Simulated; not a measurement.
## Electronic structure of H$_{7}$InN$_{2}$OSi (SMILES [NH2][In]([NH2])[O][SiH3]) in real space

```xyz
12

N    -1.9973    0.0982    2.0058
In   -0.5946   -0.4162    0.6673
N     0.3016   -2.1541    0.2026
O     0.0117    1.1384   -0.4220
Si    1.1707    1.4063   -1.5217
H    -2.6632   -0.6162    2.2631
H    -2.4972    0.9444    1.7700
H     1.2010   -2.0464   -0.2464
H     0.3844   -2.8348    0.9441
H     1.9821    2.6017   -1.1565
H     2.1096    0.2435   -1.6302
H     0.5912    1.6353   -2.8762
```

Geometry: PBE0-D4/def2-TZVP; core potentials replace the inner electrons of In.

These are results of RKS PBE0-D4/def2-TZVPP, not measurements.

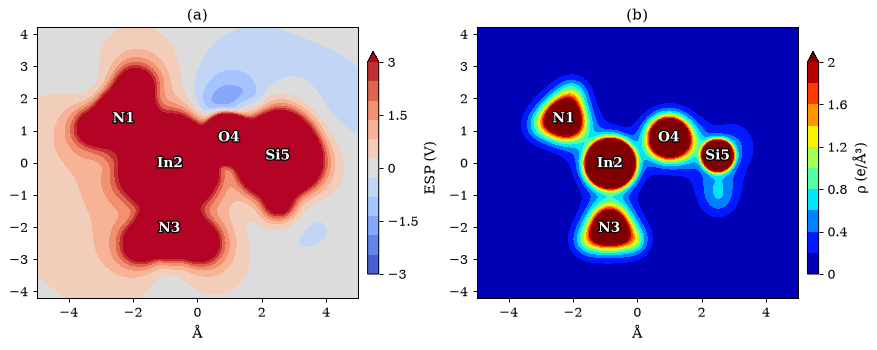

Figure 1. (a) molecular electrostatic potential; (b) electron density on the plane of atoms N3, In2 and O4.

### Describe what can be read from this map.

- Atoms in the plane: N, In, O and Si.
- Si–O (1.62 Å): the density is about 1.2 e/Å³ at the midpoint.
- In–O (1.99 Å): the density is about 0.75 e/Å³ at the midpoint.
- In–N (2.01 Å): the density is about 0.82 e/Å³ at the midpoint.
- In this plane, outside the dense part of the molecule, the potential is most negative (−1.8 V) near O4.

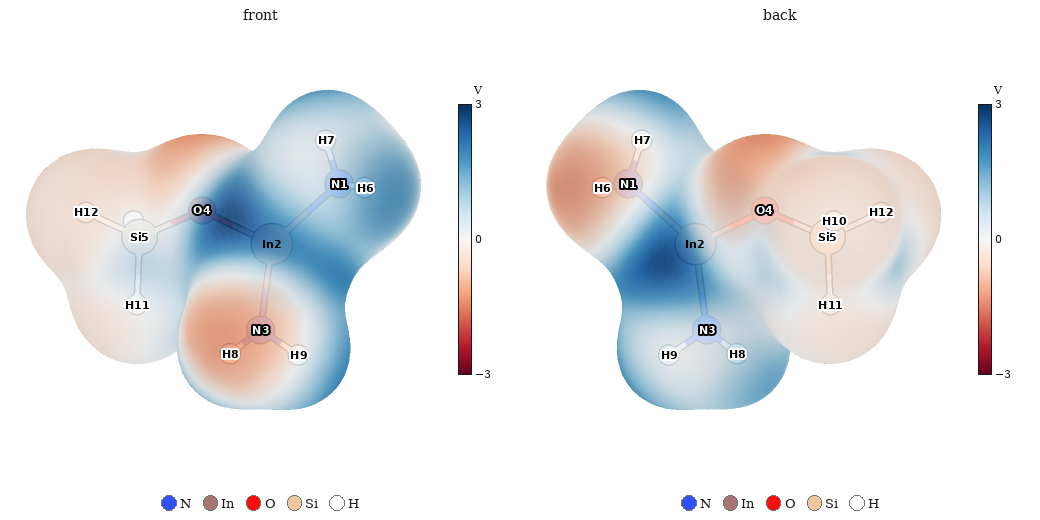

Figure 2. The molecular electrostatic potential painted on the density surface at 0.002 e/bohr³, seen from the front and from behind; red is negative and blue positive.

### Where is the surface potential most negative and most positive?

The most negative region (about −1.3 V) lies over N1, N3 and O4, the most positive (about +2.7 V) over In2.

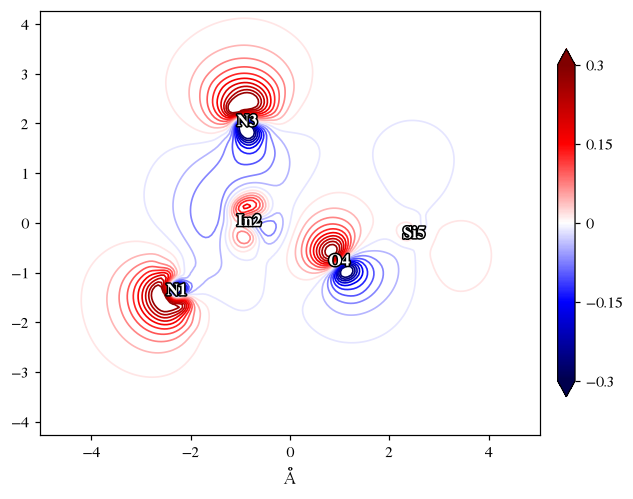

Figure 3. The HOMO on the plane of atoms N1, In2 and O4 (values in Å⁻³ᐟ²; the overall sign is arbitrary).

### What is the character of this orbital?

It lies mainly on N3 (about 45 %), N1 (about 30 %) and In2 (about 10 %); largely a combination of lone pairs on N3 and N1. Its energy is −7.48 eV.

Time and hardware: the PBE0-D4/def2-TZVPP single point behind this (12 atoms in its input) needed 3.5 s of wall time on 4 threads of Intel Xeon Platinum 8488C. Command: `dft run in.yaml --threads 4 --pin off --events-out ev --progress --plain --max-ram 11315MiB`. The host was shared with other jobs. The program was a development build.
